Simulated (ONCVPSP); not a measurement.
Pseudopotential generation, with input and output: I

Iodine (I, Z = 53), core [Kr], reference valence 4d10 5s2 5p5, valence charge 17. Level asked for: ONCV potential, PBE, scalar-relativistic, made with ONCVPSP 4.0.1.

Outcome:

- outcome: ended with an error
- hardware: 1 CPU thread, shared host

What went wrong:

The generator stopped with the message “ERROR pspot: first pseudo wave function has node, program will stop”. In words: the optimised pseudo-wave of the first projector has a node, so the radial equation cannot be inverted for a potential. It was at work on the s channel when it stopped.

The input:
```
# ATOM AND REFERENCE CONFIGURATION
# atsym  z   nc   nv     iexc    psfile
  I 53.00    8    3        4      upf
#
#   n    l    f
    1    0    2.00
    2    0    2.00
    2    1    6.00
    3    0    2.00
    3    1    6.00
    3    2   10.00
    4    0    2.00
    4    1    6.00
    4    2   10.00
    5    0    2.00
    5    1    5.00
#
# PSEUDOPOTENTIAL AND OPTIMIZATION
# lmax
    2
#
#   l,   rc,      ep,       ncon, nbas, qcut
    0    1.60    0.00    4    7    4.30
    1    1.75    0.00    4    7    4.10
    2    0.95    0.00    3    6   11.30
#
# LOCAL POTENTIAL
# lloc, lpopt,  rc(5),   dvloc0
    4    3    0.70    0.00
#
# VANDERBILT-KLEINMAN-BYLANDER PROJECTORs
# l, nproj, debl
    0    2    3.70
    1    2    2.60
    2    2    2.50
#
# MODEL CORE CHARGE
# icmod, fcfact, rcfact
    0    0.00    0.00
#
# LOG DERIVATIVE ANALYSIS
# epsh1, epsh2, depsh
   -3.00    5.00    0.02
#
# OUTPUT GRID
# rlmax, drl
    6.00    0.01
#
# TEST CONFIGURATIONS
# ncnf
    4
# nvcnf
#   n    l    f
    3
    4    2   10.00
    5    0    2.00
    5    1    4.00
#
    3
    4    2   10.00
    5    0    2.00
    5    1    3.00
#
    3
    4    2   10.00
    5    0    2.00
    5    1    2.00
#
    3
    4    2   10.00
    5    0    2.00
    5    1    4.50
#
```

Run as:
```bash
oncvpsp.x < I.dat > I.out
```

Output (extracts):
```
ONCVPSP  (Optimized Norm-Conservinng Vanderbilt PSeudopotential)
scalar-relativistic version 4.0.1

#   n    l    f        energy (Ha)
    1    0    2.00    -1.2121791E+03
    2    0    2.00    -1.8728461E+02
    2    1    6.00    -1.6808982E+02
    3    0    2.00    -3.7799889E+01
    3    1    6.00    -3.1580509E+01
    3    2   10.00    -2.2268858E+01
    4    0    2.00    -6.6367360E+00
    4    1    6.00    -4.6880850E+00
    4    2   10.00    -1.8477097E+00
    5    0    2.00    -6.3971309E-01
    5    1    5.00    -2.6040395E-01

Reference configufation results
  iterations    24
  all-electron total energy (Ha)   -7.11639687D+03

Begin loop to  construct optimized pseudo wave functions
and semi-local pseudopoentials for all angular momenta

   Wellstate for l =  0  n =  7
     eigenvalue =   3.0603
     asymptotic potential =   3.5603
     half-point radius =  3.1758

Calculating optimized projector #   1

 for l=   0

    Fraction of norm inside rc  0.304450
    Optimizing pswf for qcut=   4.29 a_B^-1,  ecut=   9.20 Ha
    Residual kinetic energy error=  7.37D-04 Ha
 ERROR pspot:  first pseudo wave function has node,          program will stop
 ERROR pspot: try changing psp parameters for this l
```

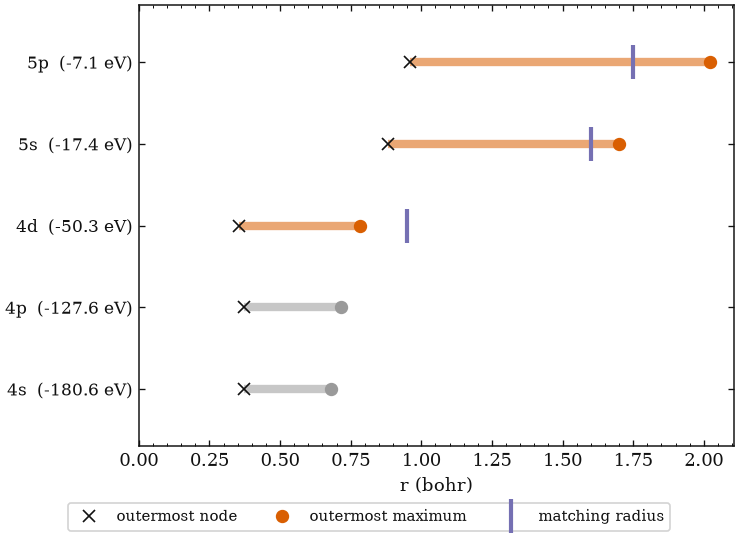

Fig. 1: Outer shells of the all-electron reference atom: each bar runs from the outermost node (or the nucleus) to the outermost maximum of u(r); the tick is the radius chosen for the pseudo-wave. Shells without a tick have no pseudo-wave of their own. Levels, nodes and maxima are from ld1.x, scalar-relativistic.

- Radii against the shells: 4d: 0.95 bohr, outside the maximum; 5s: 1.60 bohr, between node and maximum; 5p: 1.75 bohr, between node and maximum.

Cost: the ONCVPSP run behind this lasted 0.22 s of wall time on one thread (processor not recorded).
